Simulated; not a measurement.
```xyz
4
charge 0, multiplicity 1
O    -0.9118    0.4502   -0.3087
Si   -0.4342   -0.7897    0.6470
Cl   -0.7565   -2.4409   -0.6272
H    -0.2608    0.9804   -0.7800
```

Geometry: moved along internal coordinates away from the minimum.

Describe the molecule in this file.

It has 4 atoms: 1 chlorine, 1 hydrogen, 1 oxygen and 1 silicon (ClHOSi). As SMILES it reads `O[Si]Cl`. Among its groups: Si–O bond. Coordination: 1 O bent; 1 Si bent.

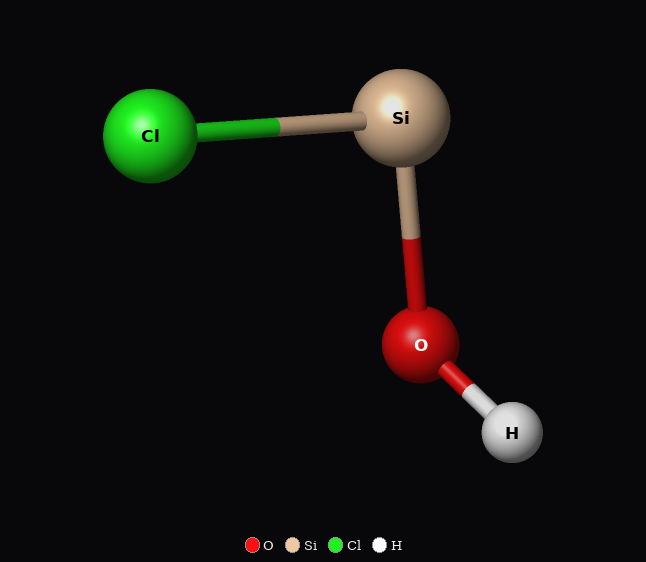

The picture comes from a calculation with the program.

Cost: the run behind this (4 atoms in its input) needed 3.9 s of wall time on 2 threads (processor not recorded). The program was a development build.
